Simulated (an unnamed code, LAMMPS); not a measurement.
ionic liquid EMIM+ methanesulfonate with Li salt at 450 K: Lowdin charge (valence less population).

Level of theory: Kohn-Sham DFT, PBE+D4, PAW (set soft_2), plane waves, in the unnamed code. Run with cutoff 420 eV, 1×1×1 k-mesh, Fermi-Dirac occupations, smearing width 0.05 eV, threads 8, repeats 1×1×1. One k-point samples the zone, so gaps and level spacings can miss the band edges. The program's warnings: xc potential rough in thin density. Only the Γ point is sampled in the main run, in a cell whose shortest periodic width is 11 Å.

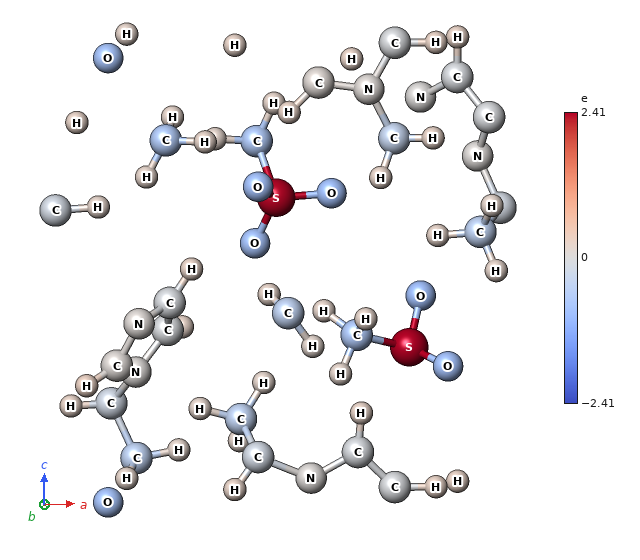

Atoms coloured by Lowdin charge (valence less population). Drawn is a slice 4 Å thick, seen along the normal of the ac plane. Bonds to atoms that aren't drawn are left out.

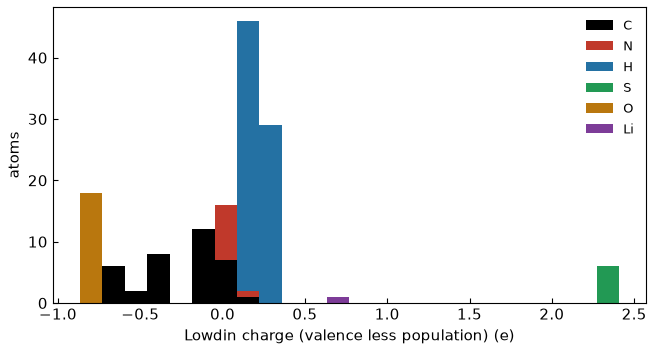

Lowdin charge (valence less population) as a stacked histogram.

Question: What are the main numbers here, and why do they look so?

Electrons move towards the most electronegative element, O, which turns negative. Of the Lowdin charge (valence less population) by atom, the largest in size is 2.41 e, on S121; means by element: C -0.25, N 0.05, H 0.22, S 2.37, O -0.83.

Measured cost of this study's runs, whether or not they are used above (LiH73C36S6N10O18, 144 atoms), on shared hosts:

| program | run | level | charge | k-mesh | cutoff | hardware | runs | wall time |
| --- | --- | --- | --- | --- | --- | --- | --- | --- |
| unnamed code | SCF and DOS | PBE+D4 | 0 | 1×1×1 | 420 eV | 8 threads of Arm Neoverse V1 | 2 | 15 s each |
| unnamed code | SCF and DOS | PBE+D4, spin-polarised | -1 | 1×1×1 | 420 eV | 8 threads of Arm Neoverse V1 | 1 | 42 s |
| unnamed code | SCF and DOS | PBE+D4 | 0 | 1×1×1 | 1240 eV | 8 threads of Arm Neoverse V1 | 1 | 57 s |
| unnamed code | SCF and DOS | PBEsol+D4 | 0 | 1×1×1 | 420 eV | 8 threads of Arm Neoverse V1 | 1 | 14 s |
| unnamed code | SCF and DOS | PBE+D4 | 0 | 2×2×2 | 420 eV | 8 threads of Arm Neoverse V1 | 1 | 1.8 min |
| unnamed code | SCF and DOS | LDA | 0 | 1×1×1 | 420 eV | 8 threads of Arm Neoverse V1 | 1 | 12 s |
| unnamed code | SCF and DOS | PBE+D3(BJ) | 0 | 1×1×1 | 420 eV | 8 threads of Arm Neoverse V1 | 1 | 12 s |

[Hosts, paths, dates, database ids (printed as entryN), source tags and the programs' standing remarks are cut or masked in the printed files.]
